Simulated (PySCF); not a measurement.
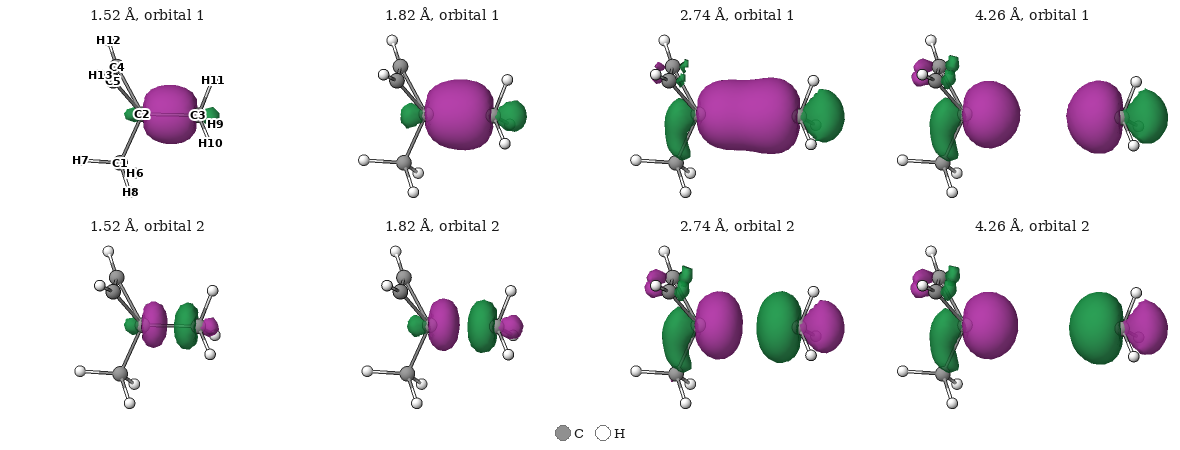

C5H8, SMILES `CC1(C)C=C1`. Rigid stretch of the C2–C3 bond. The two CASSCF(2,2) natural orbitals nearest half filling (orbital 1 the more occupied).

Computed with PySCF, 6-31G* basis, geometry: GFN2-xTB. No frequency check shows the geometry to be a minimum.

Coordinates in Å:

```
C1      -0.9314    1.2679   -0.0004
C2      -0.0979    0.0001    0.0001
C3      -0.9315   -1.2677    0.0003
C4       1.2541   -0.0002   -0.6511
C5       1.2541    0.0001    0.6511
H6      -1.5702    1.3045   -0.8820
H7      -0.2918    2.1478    0.0007
H8      -1.5708    1.3043    0.8812
H9      -1.5699   -1.3054   -0.8813
H10     -1.5705   -1.3043    0.8819
H11     -0.2921   -2.1477   -0.0007
H12      1.7907   -0.0007   -1.5683
H13      1.7906    0.0005    1.5684
```

> How do the occupations change along the stretch?

1.52 Å: 1.98 and 0.02; 1.82 Å: 1.96 and 0.04; 2.74 Å: 1.66 and 0.34; 4.26 Å: 1.09 and 0.91. At the longest distance computed (4.26 Å) they are 1.09 and 0.91, and the effective number of unpaired electrons is 2.0.

UHF already breaks spin symmetry near equilibrium here (⟨S²⟩ = 0.02 at 1.52 Å), for reasons apart from this bond.

> How much energy does the stretch cost?

By CASSCF, 3.9 eV from the lowest point of the scan (1.52 Å) to 4.26 Å; RHF gives 8.0 eV from its own lowest point. The fragments aren't relaxed and dynamic correlation is missing, so this isn't a bond dissociation energy.

Run time: the PySCF run behind this (13 atoms in its input) took 5.7 min of wall time on one thread of Arm Neoverse V1. The host was shared, so the time is rough.
